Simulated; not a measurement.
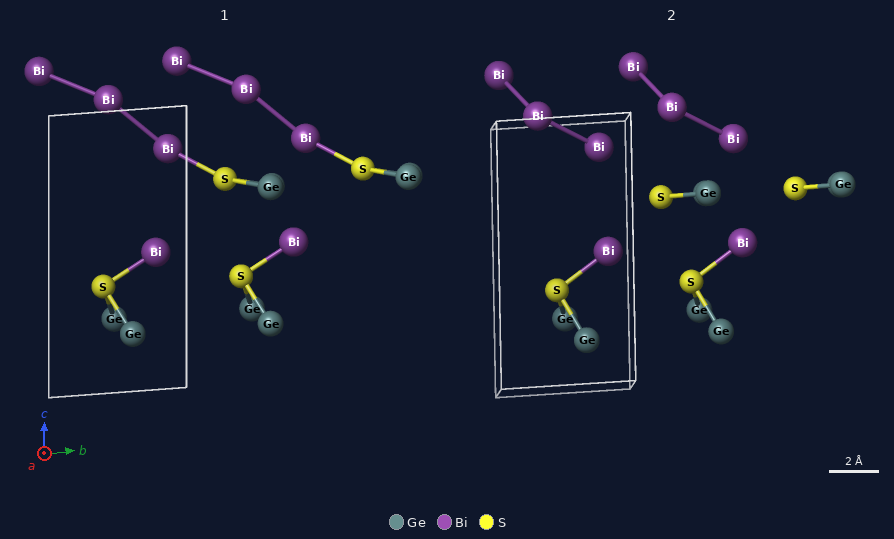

Two geometries of crystalline Ge2Bi2S (a generated structure, set up in P1) (coarse preliminary run), drawn at one scale. One is the start of a relaxation, the other its converged end. Style: ball-and-stick. Shown: the cell of the calculation, repeated 1 × 2 × 1 with one cell outlined, along the a axis.

Level of theory: DFT PBE, scalar-relativistic, plane waves, PAW. Settings: plane-wave cutoff 420 eV; k-point mesh 4 × 4 × 2; occupations gaussian; smearing width 0.1 eV; no spin polarisation; cell and atoms relaxed; force threshold 0.04 eV/Å; at most 70 steps.

Q: Which geometry has the lower energy?

A: Structure 2 is the relaxed one. The largest move relative to the cell is that of a Bi atom, 0.78 Å roughly along [−2 3 1]. By element the largest moves are Bi 0.78 Å, S 0.53 Å, Ge 0.47 Å. Cell: a 5.605 → 5.391 Å (−3.8 %), b 5.845 → 5.758 Å (−1.5 %), c 11.655 → 11.201 Å (−3.9 %), α 84.2° → 84.5°, β 83.1° → 75.8°, γ 76.1° → 71.1°. Volume −13.1 %. Some distances before and after: Bi–S 2.915 → 3.701 Å, Bi–Bi 3.511 → 3.152 Å, Ge–S 2.689 → 2.418 Å, Bi–Bi 3.207 → 3.097 Å. Bond angles that change, for instance: Bi–Bi–Bi 138.3° → 110.5°, Ge–S–Bi 92.3° → 100.1°, Ge–S–Ge 79.5° → 73.6°. The space group stays P1 (No. 1). The energy falls by 61.3 meV per atom in 12 accepted moves (14 points after the start). Largest force component: 0.38 eV/Å at the start, 0.03 eV/Å at the end. The pressure goes from −0.35 to −0.01 GPa. The line search rejected the trial step at point 10 of the run. The SCF was repeated once at an unchanged geometry on a basis and grid sized afresh for the cell, which shifted the energy by 0.5 meV per atom at most. Cost: 5.3 min on 1 thread of Intel(R) Xeon(R) 6975P-C (Granite Rapids), with other jobs on the host, peak memory 0.8 GiB.
